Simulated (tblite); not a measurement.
# C$_{6}$H$_{6}$BrNO: geometry relaxation

System: C$_{6}$H$_{6}$BrNO, SMILES CC(=O)c1cc(Br)c[nH]1.
Method: GFN2-xTB geometry optimisation, gas phase (tblite 0.8.0).

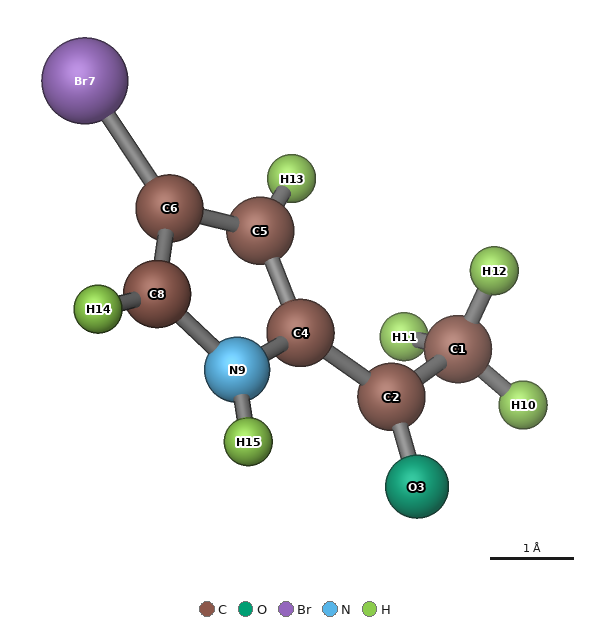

*The structure as given in the input (ball-and-stick view, seen at a tilt; atoms are numbered from 1 in the order of the input).*

The input
```
{"job": {"xc": "GFN2-xTB", "basis": "xTB", "kind": "relax"}, "charge": 0, "multiplicity": 1}
C      2.364300     0.521400     0.315700
C      1.418100    -0.480700    -0.312800
O      1.871500    -1.467100    -0.902600
C     -0.002000    -0.250000    -0.168600
C     -0.709400     0.755700     0.473300
C     -2.083200     0.476500     0.293300
Br    -3.463800     1.550000     0.953200
C     -2.195700    -0.680100    -0.414700
N     -0.929200    -1.128900    -0.691600
H      3.387600     0.224500     0.135300
H      2.190900     1.506900    -0.132500
H      2.193000     0.564900     1.399200
H     -0.287600     1.606800     0.997100
H     -3.064800    -1.236900    -0.759300
H     -0.694200    -1.955000    -1.207000
```

The first line tells a small driver script what to run in tblite; the rest is the geometry in Å.

Run on 1 CPU thread, shared host.

Launch command:
```bash
OMP_NUM_THREADS=1 python <driver script> task.json out
```

The program's output
```
step      E/eV     max force
  0    -733.88352    1.686
  1    -733.92428    1.555
  2    -733.94716    0.358
  3    -733.95174    0.235
  4    -733.95641    0.185
  5    -733.96127    0.147
  6    -733.96288    0.138
  7    -733.96531    0.115
  8    -733.96662    0.117
  9    -733.96786    0.100
 10    -733.96881    0.074
 11    -733.96954    0.067
 12    -733.97003    0.060
 13    -733.97038    0.052
 14    -733.97058    0.029
 15    -733.97058    0.029
 16    -733.97064    0.020
 17    -733.97071    0.016
 18    -733.97073    0.013
 19    -733.97079    0.022
 20    -733.97083    0.020
 21    -733.97086    0.026
 22    -733.97089    0.022
 23    -733.97093    0.016
 24    -733.97097    0.017
 25    -733.97100    0.020
 26    -733.97104    0.026
 27    -733.97109    0.025
 28    -733.97115    0.018
 29    -733.97119    0.013
 30    -733.97121    0.011
 31    -733.97123    0.008
 32    -733.97124    0.007
 33    -733.97124    0.006
 34    -733.97125    0.005
 35    -733.97125    0.005
 36    -733.97125    0.004
 37    -733.97126    0.004
 38    -733.97126    0.003
```

Trajectory as extended XYZ (Å, eV, eV/Å), 7 of the 12 frames kept, from step=0 to step=38
```
15
Properties=species:S:1:pos:R:3:forces:R:3 step=0 energy=-733.88352
C     2.3643    0.5214    0.3157   -0.5330   0.2580   0.1220
C     1.4181   -0.4807   -0.3128    1.2290  -1.0640  -0.4470
O     1.8715   -1.4671   -0.9026   -0.8150   0.9210   0.4870
C    -0.0020   -0.2500   -0.1686   -0.7020  -0.1950   0.0070
C    -0.7094    0.7557    0.4733    0.0520   0.2080  -0.0150
C    -2.0832    0.4765    0.2933    0.7690   0.5480   0.4090
Br   -3.4638    1.5500    0.9532   -0.2580   0.0740   0.0530
C    -2.1957   -0.6801   -0.4147    0.5020  -1.2880  -0.8050
N    -0.9292   -1.1289   -0.6916   -0.6300   0.8820   0.4500
H     3.3876    0.2245    0.1353    0.1230  -0.1090  -0.0790
H     2.1909    1.5069   -0.1325    0.0250  -0.1900   0.2510
H     2.1930    0.5649    1.3992   -0.0160   0.1040  -0.3410
H    -0.2876    1.6068    0.9971   -0.2380  -0.3350  -0.2100
H    -3.0648   -1.2369   -0.7593    0.3580   0.3600   0.2310
H    -0.6942   -1.9550   -1.2070    0.1330  -0.1740  -0.1130
15
Properties=species:S:1:pos:R:3:forces:R:3 step=6 energy=-733.96288
C     2.3524    0.5183    0.3127   -0.0080  -0.0100   0.0070
C     1.4281   -0.4981   -0.3085   -0.0010   0.0030  -0.0600
O     1.8350   -1.4718   -0.9109   -0.0060  -0.0790  -0.0330
C    -0.0025   -0.2579   -0.1602   -0.0130   0.0620   0.0150
C    -0.7004    0.7598    0.4651   -0.0240   0.0800   0.1100
C    -2.0602    0.4807    0.3008   -0.0010   0.0460  -0.0090
Br   -3.4804    1.5420    0.9500    0.0180  -0.0880  -0.0460
C    -2.1716   -0.6890   -0.4226   -0.0400   0.0160  -0.0010
N    -0.9252   -1.1158   -0.6922    0.0240  -0.0690  -0.0070
H     3.3815    0.2219    0.1313    0.0200  -0.0110  -0.0110
H     2.1825    1.5040   -0.1134   -0.0570  -0.0180  -0.0340
H     2.1808    0.5788    1.3839   -0.0460  -0.0180   0.0340
H    -0.2973    1.5983    0.9898    0.0670   0.0890   0.0380
H    -3.0482   -1.2142   -0.7441   -0.0160   0.0010  -0.0010
H    -0.6790   -1.9491   -1.2037    0.0820  -0.0020  -0.0040
15
Properties=species:S:1:pos:R:3:forces:R:3 step=13 energy=-733.97038
C     2.3470    0.5088    0.3085    0.0140   0.0070   0.0040
C     1.4250   -0.5045   -0.3143    0.0120  -0.0110  -0.0090
O     1.8157   -1.4837   -0.9191    0.0100  -0.0250  -0.0150
C     0.0006   -0.2469   -0.1537   -0.0030  -0.0010   0.0160
C    -0.6932    0.7718    0.4775   -0.0410   0.0320  -0.0030
C    -2.0511    0.4872    0.3007   -0.0400   0.0080   0.0170
Br   -3.4957    1.5163    0.9373   -0.0080   0.0000   0.0000
C    -2.1635   -0.6844   -0.4218    0.0100   0.0220   0.0220
N    -0.9160   -1.1110   -0.6844   -0.0030   0.0030  -0.0120
H     3.3793    0.2224    0.1315    0.0200  -0.0040  -0.0020
H     2.1612    1.4898   -0.1217   -0.0010   0.0080  -0.0180
H     2.1623    0.5678    1.3782   -0.0010  -0.0130   0.0160
H    -0.2849    1.6155    0.9962   -0.0120  -0.0130  -0.0050
H    -3.0454   -1.2046   -0.7400    0.0330   0.0040  -0.0020
H    -0.6456   -1.9367   -1.1966    0.0100  -0.0170  -0.0080
15
Properties=species:S:1:pos:R:3:forces:R:3 step=20 energy=-733.97083
C     2.3495    0.5074    0.3077    0.0060   0.0020   0.0000
C     1.4260   -0.5054   -0.3152   -0.0060   0.0120   0.0130
O     1.8142   -1.4856   -0.9201   -0.0040  -0.0060  -0.0050
C     0.0008   -0.2449   -0.1520   -0.0050   0.0040  -0.0020
C    -0.6964    0.7741    0.4773   -0.0010   0.0030   0.0050
C    -2.0545    0.4882    0.3025    0.0030  -0.0080  -0.0060
Br   -3.5013    1.5167    0.9376    0.0110  -0.0140  -0.0080
C    -2.1625   -0.6836   -0.4202    0.0030   0.0020  -0.0020
N    -0.9148   -1.1090   -0.6846   -0.0120   0.0100   0.0100
H     3.3829    0.2225    0.1314   -0.0030  -0.0050  -0.0010
H     2.1621    1.4881   -0.1239    0.0060  -0.0030  -0.0010
H     2.1631    0.5650    1.3778    0.0060  -0.0040  -0.0060
H    -0.2883    1.6168    0.9971   -0.0070   0.0020   0.0000
H    -3.0410   -1.2060   -0.7419    0.0000  -0.0040  -0.0020
H    -0.6442   -1.9362   -1.1955    0.0040   0.0080   0.0060
15
Properties=species:S:1:pos:R:3:forces:R:3 step=24 energy=-733.97097
C     2.3522    0.5062    0.3067   -0.0050  -0.0010   0.0000
C     1.4255   -0.5047   -0.3145   -0.0040   0.0040  -0.0050
O     1.8107   -1.4858   -0.9201   -0.0040   0.0000   0.0020
C     0.0004   -0.2420   -0.1513    0.0020   0.0000   0.0090
C    -0.6984    0.7756    0.4783   -0.0010   0.0030  -0.0010
C    -2.0559    0.4877    0.3026   -0.0010   0.0040   0.0000
Br   -3.5030    1.5142    0.9365   -0.0090   0.0000   0.0020
C    -2.1628   -0.6836   -0.4204   -0.0020  -0.0040  -0.0030
N    -0.9147   -1.1068   -0.6833    0.0130  -0.0090  -0.0070
H     3.3853    0.2208    0.1305   -0.0040  -0.0130  -0.0080
H     2.1656    1.4868   -0.1247    0.0040   0.0060  -0.0010
H     2.1663    0.5631    1.3766    0.0050   0.0030   0.0090
H    -0.2932    1.6193    0.9984    0.0010   0.0060   0.0030
H    -3.0389   -1.2088   -0.7440   -0.0070   0.0040   0.0040
H    -0.6435   -1.9340   -1.1933    0.0120  -0.0040  -0.0040
15
Properties=species:S:1:pos:R:3:forces:R:3 step=31 energy=-733.97123
C     2.3563    0.5040    0.3052    0.0000  -0.0020   0.0000
C     1.4229   -0.5017   -0.3129   -0.0010  -0.0020  -0.0030
O     1.8020   -1.4850   -0.9193    0.0070   0.0000   0.0000
C    -0.0009   -0.2369   -0.1476   -0.0030   0.0040   0.0010
C    -0.7031    0.7796    0.4802   -0.0050  -0.0040  -0.0020
C    -2.0595    0.4874    0.3013   -0.0040   0.0050   0.0040
Br   -3.5116    1.5086    0.9344    0.0010  -0.0060  -0.0050
C    -2.1617   -0.6846   -0.4216   -0.0060   0.0020   0.0020
N    -0.9121   -1.1046   -0.6818   -0.0010  -0.0010   0.0000
H     3.3860    0.2101    0.1240    0.0070  -0.0030  -0.0030
H     2.1752    1.4861   -0.1252    0.0000   0.0030   0.0000
H     2.1758    0.5616    1.3760    0.0010   0.0040   0.0060
H    -0.3024    1.6249    1.0014    0.0060  -0.0020  -0.0020
H    -3.0374   -1.2108   -0.7453    0.0000  -0.0010   0.0000
H    -0.6339   -1.9306   -1.1907   -0.0010   0.0050   0.0010
15
Properties=species:S:1:pos:R:3:forces:R:3 step=38 energy=-733.97126
C     2.3572    0.5036    0.3053   -0.0010   0.0000   0.0000
C     1.4227   -0.5013   -0.3127   -0.0020  -0.0010   0.0010
O     1.8022   -1.4845   -0.9191   -0.0010   0.0010   0.0000
C    -0.0013   -0.2363   -0.1474   -0.0010   0.0000   0.0000
C    -0.7039    0.7799    0.4803   -0.0010  -0.0010   0.0000
C    -2.0604    0.4874    0.3017   -0.0010   0.0010   0.0010
Br   -3.5139    1.5073    0.9332    0.0010  -0.0020  -0.0020
C    -2.1624   -0.6847   -0.4213    0.0010   0.0010   0.0010
N    -0.9125   -1.1041   -0.6815    0.0010  -0.0020  -0.0010
H     3.3866    0.2084    0.1228    0.0010   0.0000   0.0010
H     2.1768    1.4860   -0.1250    0.0010   0.0020  -0.0010
H     2.1777    0.5621    1.3764    0.0010   0.0000   0.0010
H    -0.3019    1.6249    1.0011   -0.0010   0.0000  -0.0010
H    -3.0377   -1.2113   -0.7454    0.0020   0.0020   0.0020
H    -0.6336   -1.9296   -1.1906   -0.0020  -0.0010  -0.0020
```

Results in brief

```tsv
quantity	value
outcome	converged
total energy	−733.9713 eV
peak memory	0.2 GiB
```

Run time: the GFN2-xTB geometry optimisation behind this (15 atoms in its input) took 0.26 s on one thread of Arm Neoverse V2. The machine was shared, so the time is rough.
